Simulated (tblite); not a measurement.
**Geometry relaxation of C4H10ClPSi2**

The run: geometry relaxation of C4H10ClPSi2. Method and program: GFN2-xTB geometry optimisation, gas phase (tblite 0.8.0).

It belongs to a series of runs on one base structure; here: H on Si replaced by Cl.

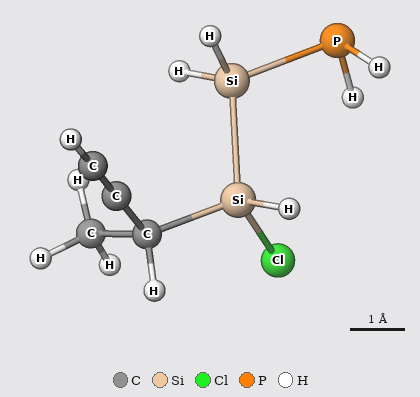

**Figure 1.** The input geometry (ball-and-stick view, seen at a tilt).

Input file
```
{"job": {"kind": "relax", "xc": "GFN2-xTB", "basis": "xTB"}, "charge": 0, "multiplicity": 1}
C     -2.452000     2.034100     0.037900
C     -1.981300     0.994100     0.363000
C     -1.383700    -0.311800     0.787700
C     -1.777500    -1.379900    -0.244500
Si     0.457200    -0.169400     1.151800
Cl     1.144800    -1.970100     1.853000
Si     1.610900     0.450500    -0.753800
P      3.816100     0.471700    -0.404500
H     -2.891100     2.961200    -0.255900
H     -1.864800    -0.589800     1.741900
H     -2.869600    -1.456700    -0.338700
H     -1.376300    -1.176000    -1.230600
H     -1.418500    -2.374200     0.077000
H      0.707700     0.811200     2.238000
H      1.335700    -0.498900    -1.855100
H      1.215600     1.811800    -1.182600
H      3.912400    -0.796700     0.216600
H      3.805600     1.195300     0.800500
```

The first line tells a small driver script what to run in tblite; the rest is the geometry in Å.

Launch command:
```bash
OMP_NUM_THREADS=1 python <driver script> task.json out
```

What the program printed
```
step      E/eV     max force
  0    -656.93820    2.585
  1    -656.89641    5.429
  2    -657.02920    0.444
  3    -657.04035    0.303
  4    -657.05898    0.664
  5    -657.07248    0.520
  6    -657.08222    0.231
  7    -657.08577    0.127
  8    -657.08847    0.169
  9    -657.09206    0.218
 10    -657.09610    0.195
 11    -657.09928    0.138
 12    -657.10118    0.123
 13    -657.10240    0.122
 14    -657.10347    0.085
 15    -657.10426    0.064
 16    -657.10471    0.060
 17    -657.10499    0.052
 18    -657.10523    0.034
 19    -657.10544    0.036
 20    -657.10562    0.036
 21    -657.10577    0.033
 22    -657.10590    0.030
 23    -657.10601    0.027
 24    -657.10614    0.033
 25    -657.10628    0.030
 26    -657.10644    0.028
 27    -657.10656    0.026
 28    -657.10664    0.023
 29    -657.10670    0.022
 30    -657.10676    0.025
 31    -657.10683    0.028
 32    -657.10691    0.028
 33    -657.10698    0.034
 34    -657.10706    0.031
 35    -657.10715    0.029
 36    -657.10725    0.031
 37    -657.10735    0.031
 38    -657.10743    0.025
 39    -657.10751    0.025
 40    -657.10759    0.024
 41    -657.10768    0.029
 42    -657.10777    0.034
 43    -657.10784    0.029
 44    -657.10792    0.025
 45    -657.10798    0.023
 46    -657.10805    0.023
 47    -657.10810    0.019
 48    -657.10814    0.014
 49    -657.10816    0.012
 50    -657.10818    0.013
 51    -657.10819    0.014
 52    -657.10822    0.018
 53    -657.10824    0.018
 54    -657.10827    0.012
 55    -657.10830    0.015
 56    -657.10833    0.018
 57    -657.10836    0.018
 58    -657.10839    0.017
 59    -657.10842    0.017
 60    -657.10846    0.020
 61    -657.10849    0.017
 62    -657.10852    0.015
 63    -657.10854    0.009
```

Trajectory as extended XYZ (Å, eV, eV/Å), 6 of the 64 frames kept, from step=0 to step=63
```
18
Properties=species:S:1:pos:R:3:forces:R:3 step=0 energy=-656.93820
C    -2.4520    2.0341    0.0379   -0.6670   1.4460  -0.4580
C    -1.9813    0.9941    0.3630    1.1660  -2.1460   0.8460
C    -1.3837   -0.3118    0.7877   -1.5990   0.8380  -0.3140
C    -1.7775   -1.3799   -0.2445   -0.0910  -0.5930   0.2880
Si    0.4572   -0.1694    1.1518    0.8400   0.1770   0.1510
Cl    1.1448   -1.9701    1.8530   -0.1680   0.1790  -0.0290
Si    1.6109    0.4505   -0.7538   -0.1620   0.0300  -0.1440
P     3.8161    0.4717   -0.4045    0.3640  -0.2030   0.1630
H    -2.8911    2.9612   -0.2559    0.2570  -0.5720   0.1580
H    -1.8648   -0.5898    1.7419   -0.1020   0.1410  -0.1990
H    -2.8696   -1.4567   -0.3387    0.2850   0.1500   0.0780
H    -1.3763   -1.1760   -1.2306    0.1180   0.1340  -0.0320
H    -1.4185   -2.3742    0.0770   -0.0610   0.4540  -0.1180
H     0.7077    0.8112    2.2380   -0.2060  -0.2250  -0.0520
H     1.3357   -0.4989   -1.8551    0.1600   0.1860   0.0280
H     1.2156    1.8118   -1.1826    0.1250  -0.2460   0.0080
H     3.9124   -0.7967    0.2166   -0.1460   0.5760  -0.1200
H     3.8056    1.1953    0.8005   -0.1110  -0.3260  -0.2530
18
Properties=species:S:1:pos:R:3:forces:R:3 step=13 energy=-657.10240
C    -2.4359    2.0093    0.0473    0.0030   0.0050   0.0030
C    -1.9636    0.9680    0.4005   -0.0440  -0.0810   0.0800
C    -1.4394   -0.3119    0.8228    0.0320  -0.0130  -0.0070
C    -1.7746   -1.3816   -0.2215   -0.0130  -0.0170   0.0120
Si    0.4566   -0.1558    1.1469   -0.0400   0.0040   0.0000
Cl    1.0867   -1.9597    1.8628   -0.0130   0.0030  -0.0070
Si    1.6382    0.4447   -0.7777   -0.0140  -0.0220   0.0600
P     3.8592    0.4742   -0.4455   -0.0690   0.0170  -0.0440
H    -2.8561    2.9206   -0.2535    0.0080   0.0470  -0.0290
H    -1.9413   -0.5827    1.7619    0.0470   0.0370  -0.0410
H    -2.8536   -1.4552   -0.3450   -0.0250  -0.0240  -0.0020
H    -1.3450   -1.1260   -1.1876    0.0440  -0.0020  -0.0050
H    -1.3966   -2.3552    0.0880    0.0030   0.0640  -0.0060
H     0.6133    0.7746    2.2777   -0.0080  -0.0090  -0.0160
H     1.4185   -0.4651   -1.9114    0.0240   0.0040  -0.0060
H     1.2634    1.7936   -1.2148    0.0110   0.0020  -0.0100
H     3.8853   -0.7496    0.1983    0.0270  -0.0160   0.0150
H     3.7761    1.1641    0.7526    0.0270   0.0020   0.0020
18
Properties=species:S:1:pos:R:3:forces:R:3 step=25 energy=-657.10628
C    -2.4344    2.0131    0.0505    0.0040  -0.0020   0.0020
C    -1.9882    0.9646    0.4183   -0.0080   0.0150  -0.0040
C    -1.4509   -0.3126    0.8276   -0.0050  -0.0070  -0.0070
C    -1.7746   -1.3801   -0.2207   -0.0050  -0.0040  -0.0280
Si    0.4416   -0.1535    1.1493    0.0290  -0.0050   0.0020
Cl    1.0676   -1.9618    1.8600   -0.0130   0.0110  -0.0030
Si    1.6308    0.4401   -0.7696   -0.0010   0.0030  -0.0040
P     3.8514    0.4749   -0.4578    0.0030  -0.0060   0.0110
H    -2.8391    2.9294   -0.2612    0.0070  -0.0090   0.0080
H    -1.9385   -0.5936    1.7684   -0.0230   0.0060   0.0070
H    -2.8510   -1.4670   -0.3570   -0.0190  -0.0030   0.0160
H    -1.3351   -1.1221   -1.1819    0.0230   0.0150  -0.0110
H    -1.3874   -2.3468    0.0918    0.0050  -0.0190   0.0070
H     0.5998    0.7750    2.2798   -0.0030   0.0030   0.0020
H     1.4340   -0.4648   -1.9126   -0.0060   0.0000   0.0170
H     1.2681    1.7899   -1.2175   -0.0020  -0.0120   0.0060
H     3.9023   -0.7453    0.1939    0.0060   0.0000  -0.0140
H     3.7948    1.1670    0.7405    0.0090   0.0130  -0.0100
18
Properties=species:S:1:pos:R:3:forces:R:3 step=38 energy=-657.10743
C    -2.4283    2.0173    0.0545   -0.0030   0.0010   0.0000
C    -1.9926    0.9621    0.4145    0.0110   0.0000   0.0100
C    -1.4589   -0.3158    0.8268   -0.0030  -0.0030  -0.0060
C    -1.7722   -1.3833   -0.2258    0.0030   0.0040  -0.0100
Si    0.4335   -0.1536    1.1599   -0.0140   0.0090  -0.0040
Cl    1.0448   -1.9649    1.8674    0.0090  -0.0130   0.0200
Si    1.6302    0.4362   -0.7537    0.0090  -0.0020  -0.0060
P     3.8552    0.4789   -0.4752    0.0000   0.0020  -0.0070
H    -2.8276    2.9374   -0.2515   -0.0020   0.0050  -0.0040
H    -1.9580   -0.5949    1.7630    0.0090  -0.0040  -0.0050
H    -2.8484   -1.4748   -0.3651    0.0050  -0.0100   0.0070
H    -1.3288   -1.1163   -1.1830    0.0060   0.0030  -0.0150
H    -1.3790   -2.3500    0.0828   -0.0140   0.0160   0.0060
H     0.5864    0.7815    2.2851   -0.0040  -0.0060   0.0150
H     1.4256   -0.4783   -1.8865   -0.0040  -0.0080  -0.0050
H     1.2618    1.7806   -1.2099   -0.0060   0.0040   0.0020
H     3.9238   -0.7374    0.1811    0.0010  -0.0010   0.0020
H     3.8238    1.1818    0.7174   -0.0020   0.0030  -0.0020
18
Properties=species:S:1:pos:R:3:forces:R:3 step=50 energy=-657.10818
C    -2.4247    2.0227    0.0579    0.0020  -0.0020   0.0000
C    -1.9881    0.9659    0.4129   -0.0050   0.0000  -0.0020
C    -1.4598   -0.3158    0.8206    0.0000   0.0010   0.0020
C    -1.7689   -1.3808   -0.2356    0.0010   0.0040  -0.0030
Si    0.4295   -0.1571    1.1724    0.0010  -0.0060   0.0120
Cl    1.0344   -1.9661    1.8970    0.0010   0.0040  -0.0010
Si    1.6288    0.4280   -0.7423   -0.0030  -0.0030   0.0010
P     3.8562    0.4824   -0.4948    0.0040  -0.0020   0.0010
H    -2.8214    2.9452   -0.2448    0.0030  -0.0040   0.0000
H    -1.9649   -0.5990    1.7521    0.0010   0.0000   0.0040
H    -2.8446   -1.4775   -0.3742    0.0000   0.0010  -0.0010
H    -1.3263   -1.1132   -1.1932    0.0060   0.0060   0.0010
H    -1.3737   -2.3454    0.0756   -0.0030  -0.0010  -0.0060
H     0.5664    0.7728    2.3043    0.0040   0.0040  -0.0010
H     1.4152   -0.4942   -1.8676   -0.0010  -0.0040  -0.0070
H     1.2511    1.7696   -1.2004   -0.0070   0.0010   0.0000
H     3.9413   -0.7280    0.1707    0.0000   0.0040   0.0030
H     3.8409    1.1969    0.6912   -0.0040  -0.0020  -0.0020
18
Properties=species:S:1:pos:R:3:forces:R:3 step=63 energy=-657.10854
C    -2.4187    2.0216    0.0585    0.0020   0.0020   0.0030
C    -1.9838    0.9659    0.4185   -0.0060  -0.0070  -0.0020
C    -1.4593   -0.3180    0.8241    0.0020   0.0000   0.0040
C    -1.7636   -1.3742   -0.2427    0.0010   0.0040   0.0010
Si    0.4286   -0.1615    1.1846    0.0050  -0.0020  -0.0060
Cl    1.0328   -1.9661    1.9174    0.0000  -0.0080   0.0040
Si    1.6212    0.4149   -0.7372   -0.0040   0.0020  -0.0060
P     3.8501    0.4812   -0.5049    0.0030   0.0040  -0.0040
H    -2.8131    2.9443   -0.2458    0.0000   0.0030  -0.0010
H    -1.9697   -0.6055    1.7512   -0.0030  -0.0030   0.0010
H    -2.8386   -1.4679   -0.3889    0.0010   0.0020   0.0020
H    -1.3150   -1.0961   -1.1945    0.0040  -0.0040  -0.0020
H    -1.3720   -2.3431    0.0603    0.0000   0.0080  -0.0020
H     0.5666    0.7748    2.3112    0.0000   0.0010  -0.0020
H     1.4069   -0.5060   -1.8642   -0.0010  -0.0020   0.0080
H     1.2309    1.7543   -1.1925    0.0030  -0.0020  -0.0030
H     3.9498   -0.7206    0.1737   -0.0070  -0.0010   0.0020
H     3.8383    1.2082    0.6730   -0.0020   0.0030   0.0030
```

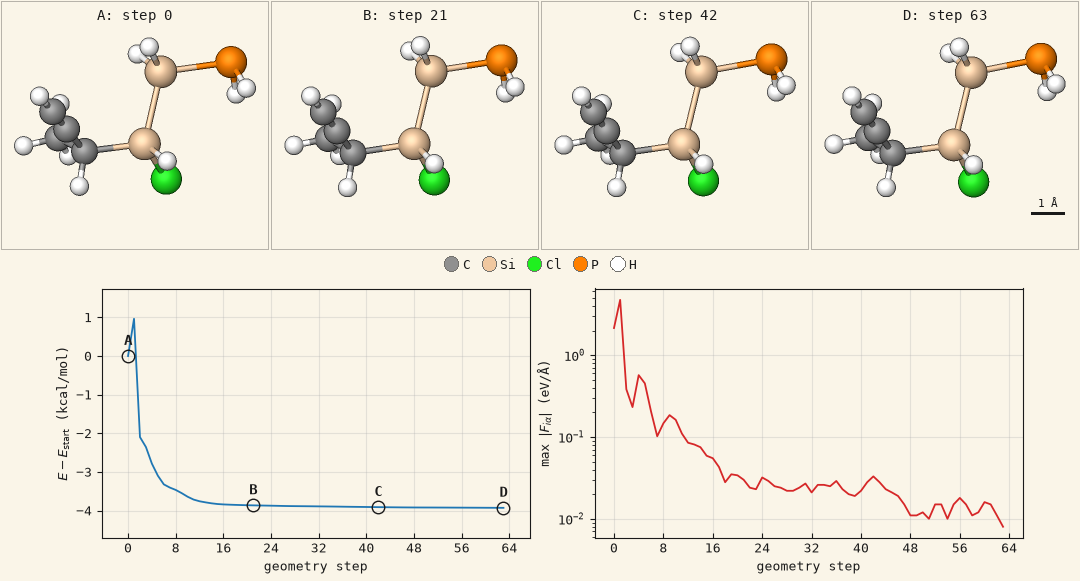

**Figure 2.** Frames of the relaxation (ball-and-stick view, seen at a tilt) above the curves, on which the letters mark them (steps are counted from 0).

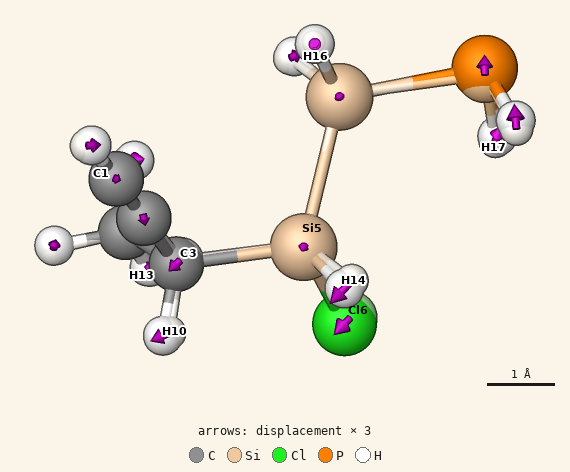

**Figure 3.** Start (faint) and end (solid) with the displacements as pink arrows, magnified 3 times (ball-and-stick view, seen at a tilt). The two geometries are laid on each other by the best rigid fit. The atom that moves furthest after the best rigid fit is H14 (0.16 Å). By element the largest moves are H 0.16 Å, Cl 0.13 Å, P 0.11 Å, C 0.08 Å, Si 0.04 Å. Among the contacts that change: C2–C3 1.498 → 1.445 Å, C3–Si5 1.882 → 1.928 Å, P8–H17 1.416 → 1.384 Å, Si5–Si7 2.312 → 2.334 Å. Among the angles that change: Si7–Si5–H14 110.0° → 115.2°, C3–Si5–H14 110.9° → 106.7°, Si5–Si7–P8 111.5° → 115.5°. After 63 geometry steps the energy has fallen by 3.93 kcal/mol. The largest force component goes from 2.1 to 0.008 eV/Å. (Atoms are counted from 1 in the order of the input.)

Key numbers

```csv
quantity,value
outcome,converged
total energy,−657.1085 eV
hardware,"1 CPU thread, shared host"
wall time,1.2 s
peak memory,0.18 GiB
```

Hardware used: one thread of Arm Neoverse N1. The machine was shared with other jobs.
